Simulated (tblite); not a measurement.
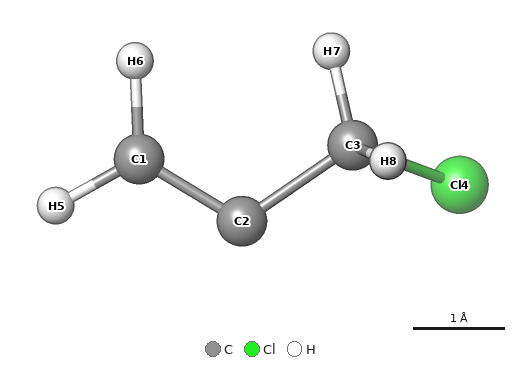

Starting structure of C$_{3}$H$_{4}$Cl (multiplicity 2). The picture is a ball-and-stick view, seen at a tilt.

These are results of tblite 0.8.0, GFN2-xTB geometry optimisation, gas phase, not measurements.

```xyz
8

C     1.3397   -0.2846   -0.1613
C     0.2974    0.3380   -0.7104
C    -0.9403    0.3295    0.1288
Cl   -2.3293   -0.2682   -0.8483
H     2.2649   -0.3262   -0.6849
H     1.3034   -0.7692    0.8163
H    -0.8363   -0.3674    0.9492
H    -1.0904    1.3576    0.4860
```

Q: Predict the outcome.

A: The energy falls by 16.7 kcal/mol in 69 geometry steps. H6 moves most after the best rigid fit: 1.22 Å. Largest moves by element: H 1.22 Å, C 1.08 Å, Cl 0.73 Å. Some distances before and after: C3–Cl4 1.800 → 1.959 Å, C2–C3 1.495 → 1.386 Å, C1–C2 1.332 → 1.286 Å, C1–H5 1.064 → 1.088 Å. Among the angles between lasting bonds that change: C1–C2–C3 114.4° → 158.3°, Cl4–C3–H8 112.4° → 101.2°, C2–C3–H8 106.9° → 114.5°. Among other motions, groups turn about C1–C2 by about 180°, C2–C3 by about 130°. The run took 0.18 s on 1 thread of Arm Neoverse V2, with other jobs on the host.

The structure at the end:

```xyz
8

C     1.4717   -0.3247   -0.1131
C     0.3288    0.0577    0.3366
C    -1.0316    0.3243    0.3377
Cl   -1.8466   -0.1348   -1.3839
H     1.6110   -0.7118   -1.1200
H     2.3723   -0.2875    0.4830
H    -1.6119   -0.2915    1.0186
H    -1.2847    1.3778    0.4164
```

The end point in the same view:

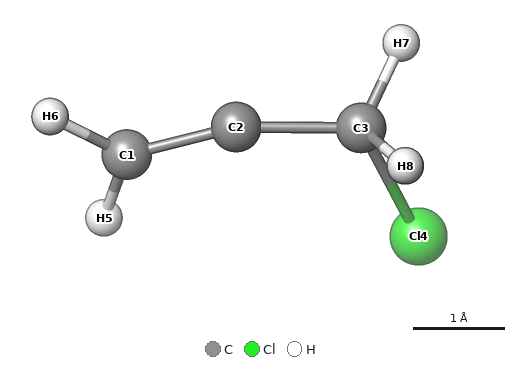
